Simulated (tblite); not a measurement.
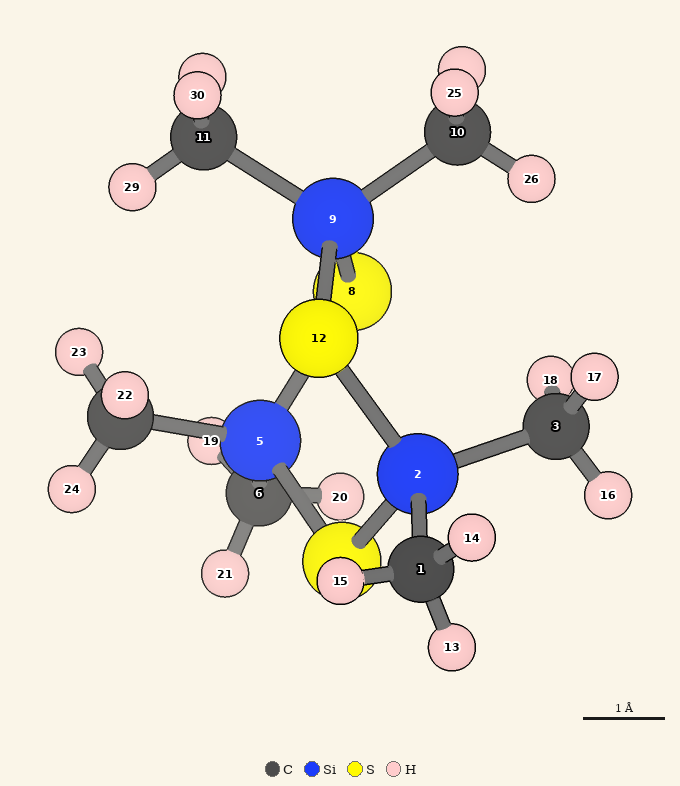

Fig. 1: The structure (ball-and-stick view, seen at a tilt; atoms are numbered from 1 in the order of the input). Bond lengths as drawn: C–H 1.08 to 1.09 Å, C–Si 1.89 to 1.90 Å and S–Si 2.17 Å.

**Frequency calculation of C6H18S3Si3**

- system: C6H18S3Si3
- method: GFN2-xTB harmonic vibrations, gas phase (tblite 0.8.0)

Input file:
```
{"job": {"kind": "ir", "xc": "GFN2-xTB", "basis": "xTB"}, "charge": 0, "multiplicity": 1}
C      3.606900    -0.533822     1.235748
Si     2.051737    -0.329638     0.181897
C      2.398747     0.111614    -1.633076
S      1.002844    -2.230904     0.250867
Si    -1.107974    -1.758560     0.057002
C     -1.922201    -3.239397    -0.787084
C     -1.809497    -1.375039     1.780621
S     -1.409477    -0.082649    -1.293772
Si    -0.751834     1.672644    -0.197102
C     -0.224317     2.927039    -1.518861
C     -2.149195     2.330357     0.904826
S      0.894728     1.236301     1.149195
H      4.127005    -1.447483     0.969695
H      4.282737     0.301420     1.087548
H      3.360119    -0.581985     2.291333
H      3.078275    -0.612749    -2.071676
H      2.852008     1.094717    -1.721471
H      1.484108     0.102748    -2.220679
H     -2.999827    -3.121834    -0.813061
H     -1.573563    -3.349491    -1.808407
H     -1.690126    -4.152847    -0.251309
H     -1.237435    -0.591533     2.271509
H     -2.846127    -1.055992     1.721937
H     -1.764554    -2.258663     2.410240
H      0.127367     3.842281    -1.052971
H      0.569868     2.545282    -2.152938
H     -1.065953     3.173101    -2.158373
H     -3.035447     2.534724     0.312481
H     -2.421769     1.625850     1.684235
H     -1.845167     3.253071     1.388152
```

The first line tells a small driver script what to run in tblite; the rest is the geometry in Å.

Launch command:
```bash
OMP_NUM_THREADS=2 python <driver script> task.json out
```

Output:
```
mode    cm-1     km/mol
  1      37.6      2.60
  2      55.3      0.33
  3      66.1      2.10
  4      68.0      0.57
  5      70.8      1.00
  6      82.2      0.21
  7      85.6      0.08
  8     102.4      0.85
  9     114.2      1.33
 10     118.3      0.06
 11     126.4      0.20
 12     136.4      4.45
 13     142.6      1.40
 14     153.9      2.42
 15     158.4      1.02
 16     161.0      1.81
 17     163.6      6.19
 18     165.7      7.31
 19     174.8      8.39
 20     179.3     22.61
 21     185.4     13.93
 22     194.9      5.33
 23     212.8     15.79
 24     241.5      0.03
 25     381.5      2.05
 26     414.9     33.38
 27     416.2     20.04
 28     420.2     54.78
 29     509.9    166.87
 30     514.1    142.54
 31     703.2     39.58
 32     704.8     66.69
 33     707.0      6.52
 34     753.8      4.53
 35     764.4      8.55
 36     764.8      0.77
 37     794.2      3.57
 38     795.8      3.06
 39     797.2      4.09
 40     815.3     20.43
 41     820.2      1.08
 42     824.9     13.31
 43     833.7    114.09
 44     838.8    309.51
 45     841.3    386.15
 46     851.4      0.29
 47     854.0    295.19
 48     855.7    183.98
 49    1361.7      6.05
 50    1362.5      1.55
 51    1363.7     74.68
 52    1365.2     18.26
 53    1365.8     15.73
 54    1366.1     37.56
 55    1460.3      0.11
 56    1461.8      0.06
 57    1462.9      1.16
 58    1463.6      2.26
 59    1465.1      0.07
 60    1465.9      2.04
 61    1467.5      0.19
 62    1467.7      0.35
 63    1469.7      0.01
 64    1471.7      0.60
 65    1472.5      1.95
 66    1473.2      0.76
 67    3026.9     11.68
 68    3027.9     16.28
 69    3035.3      9.52
 70    3035.6     11.26
 71    3041.8     11.22
 72    3043.2      7.05
 73    3043.4     20.22
 74    3044.4      4.17
 75    3047.1     13.31
 76    3048.7     12.09
 77    3050.3     12.76
 78    3050.9     13.59
 79    3051.7     10.51
 80    3052.8     16.27
 81    3054.0     12.43
 82    3055.8     11.44
 83    3056.9     20.12
 84    3060.0     21.34
```

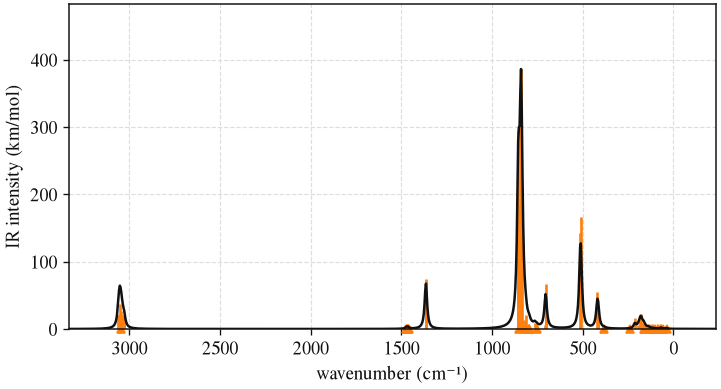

Fig. 2: Harmonic infrared spectrum, unscaled: sticks (degenerate modes added up, dark ones marked on the axis) with a Lorentzian envelope of 16 cm⁻¹ full width, scaled to the tallest stick. 84 modes from 38 to 3060 cm⁻¹, none imaginary. The strongest line is at 841 cm⁻¹ (386 km/mol).

Summary:

```tsv
quantity	value
outcome	converged
total energy	−1009.0471 eV
zero-point energy	144.0840 kcal/mol
hardware	2 CPU threads, shared host
wall time	5 s (CPU time 10 s)
peak memory	0.18 GiB
```

Hardware: 2 threads of Intel Xeon Platinum 8581C. The machine was shared with other jobs.
